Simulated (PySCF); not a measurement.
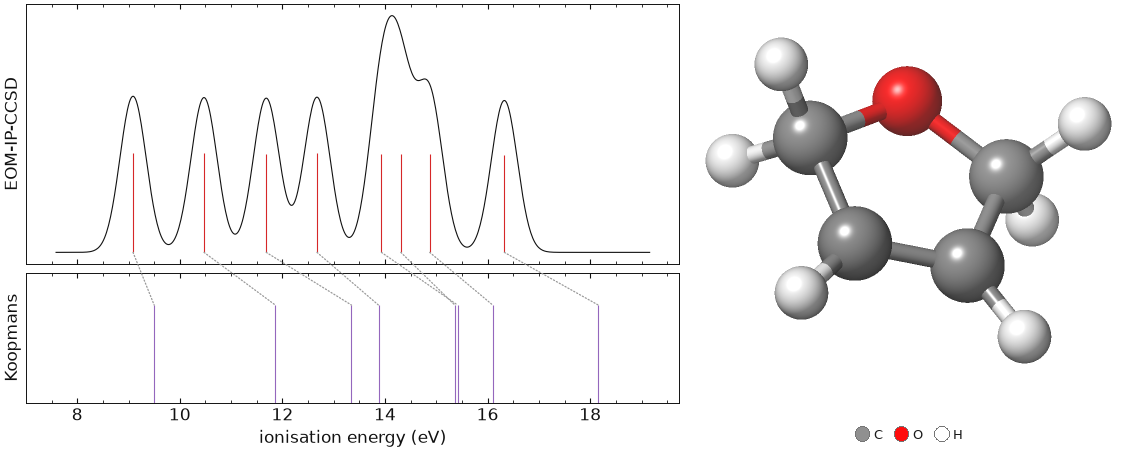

Valence photoelectron lines of C₄H₆O, SMILES C1=CCOC1: vertical EOM-IP-CCSD/aug-cc-pVDZ (frozen core, PySCF, at a PBE0-D3(BJ)/def2-SVP geometry (no frequency check); 8 lines, one for each of the 8 highest orbitals, so a line of a deeper orbital can be missing among them) above, Hartree-Fock orbital energies with the sign turned below, non-relativistic; dotted lines join each line to its leading orbital. Stick heights are one-hole weights (summed over degenerate lines), not cross-sections; Gaussian width 0.60 eV.

What is the first vertical ionisation energy, and how far is Koopmans' value off?

9.09 eV from the HOMO; Koopmans gives 9.50 eV, 0.41 eV too high.

List the lines.

```tsv
hole	EOM-IP-CCSD (eV)	Koopmans (eV)	one-hole weight
HOMO	9.09	9.50	0.96
HOMO-1	10.47	11.86	0.95
HOMO-2	11.68	13.35	0.95
HOMO-3	12.67	13.87	0.96
HOMO-5	13.93	15.42	0.95
HOMO-4	14.31	15.36	0.95
HOMO-6	14.87	16.10	0.95
HOMO-7	16.33	18.16	0.94
```

Caveats: small basis, so the lines can lie some tenths of an eV too low.

The PySCF run behind this (11 atoms in its input) took 7.4 min of wall time on one thread of Arm Neoverse V1, with a peak memory of 3 GiB. The host was shared with other jobs, which can slow a run.
